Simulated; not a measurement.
**CH$_{6}$CuNO (Cu(NH3)(OMe)): density, localisation and related maps**

| atom | x (Å) | y (Å) | z (Å) |
| --- | --- | --- | --- |
| Cu | -0.0389 | -0.5176 | 0.4085 |
| N | 0.0446 | -0.6418 | 2.2621 |
| H | -0.8373 | -0.3332 | 2.6621 |
| H | 0.8074 | -0.0593 | 2.5958 |
| H | 0.2166 | -1.6158 | 2.4972 |
| O | -0.0928 | -0.4763 | -1.3264 |
| C | -0.0362 | 0.6692 | -2.0976 |
| H | -0.9172 | 1.3165 | -1.9526 |
| H | -0.0056 | 0.3787 | -3.1570 |
| H | 0.8594 | 1.2796 | -1.8919 |

Geometry: GFN2-xTB.

All numbers below come from an electronic-structure code, isolated molecule in a Gaussian basis; Hartree-Fock.

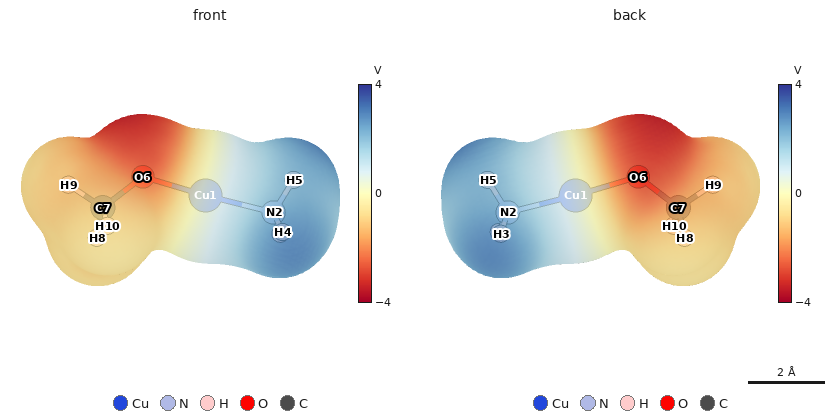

Figure 1. The electrostatic potential painted on the density surface at 0.002 e/bohr³, seen from the front and from behind; red is negative and blue positive.

Q: Describe the electrostatic potential map.

A: The most negative region (about −3.4 V) lies over O6, the most positive (about +2.9 V) over H3, H4 and H5. O6 is a likely acceptor of a hydrogen bond.

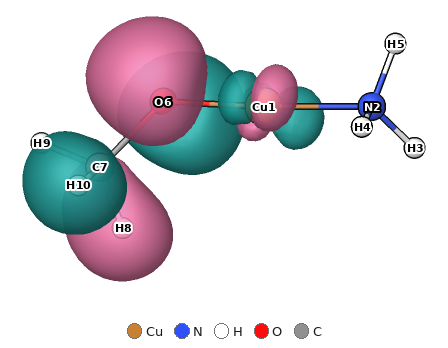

Figure 2. The HOMO−1 at ±0.1 Å⁻³ᐟ² (teal and pink are the two phases), seen at a tilt.

Q: What is the character of this orbital?

A: Its weight (Hirshfeld) is mainly on O6 (about 65 %), C7 (about 10 %), Cu1 (about 10 %), H8 (about 5 %) and H10 (about 5 %). Its energy is −8.67 eV.

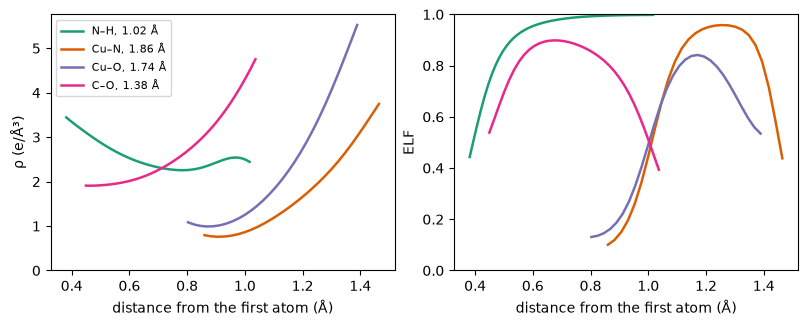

Figure 3. Total electron density and electron localisation function along straight lines between neighbouring atoms. The curves leave out the atomic cores.

Q: Compare the contacts.

A: N–H (1.02 Å): the density is about 2.8 e/Å³ at the midpoint; the ELF climbs to about 1 towards the hydrogen, as it does in any bond to H: an ordinary covalent bond to hydrogen.
Cu–N (1.86 Å): ρ at the midpoint is about 0.76 e/Å³; the ELF peaks at about 0.95 in the valence shell of N, 0.6 Å from its nucleus, and is about 0.20 at the midpoint.
Cu–O (1.74 Å): ρ is about 0.99 e/Å³ halfway; the ELF peaks at about 0.85 in the valence shell of O, 0.6 Å from its nucleus, and is about 0.15 at the midpoint.
C–O (1.38 Å): ρ at the midpoint is about 2.2 e/Å³, with its minimum of 1.9 e/Å³ about 0.5 Å from C; the ELF peaks at about 0.90 between the atoms: a polar covalent bond.

The run behind this (10 atoms in its input) took 10 s (wall time) on one thread of Intel Xeon at 2.7 GHz. Launch command: `dft run in.yaml --threads 1 --pin off --max-ram 3480MiB --events-out events.jsonl --progress --plain --runs-dir runs`. The host was shared with other jobs. The program was a development build.
